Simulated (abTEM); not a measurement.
# Electron beams through MgS along [001]

MgS in the cubic space group Fm3̄m, a = 5.227 Å. A parallel beam of 300 keV electrons enters along [001]; the intensities behind ever thicker crystals come from a multislice simulation (abTEM), averaged over 3 snapshots of vibrating atoms. Each diffracted beam stands for itself alone; its equivalents by symmetry are as strong.

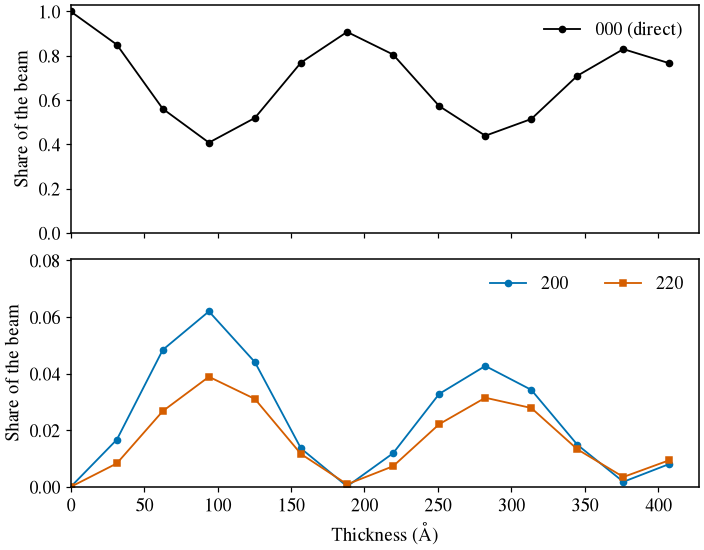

The direct beam falls to 41 % near 94 Å and is back at 91 % near 188 Å. Electrons scatter so strongly that those in the diffracted beams are scattered back again; in thick crystals intensity swings to and fro between the beams. The strongest diffracted beam, 200, reaches 6.2 % at 94 Å.

The run (abTEM, diffraction pattern, MgS) took 15 s on 1 thread of Intel Xeon Platinum 8488C (Sapphire Rapids), shared host.
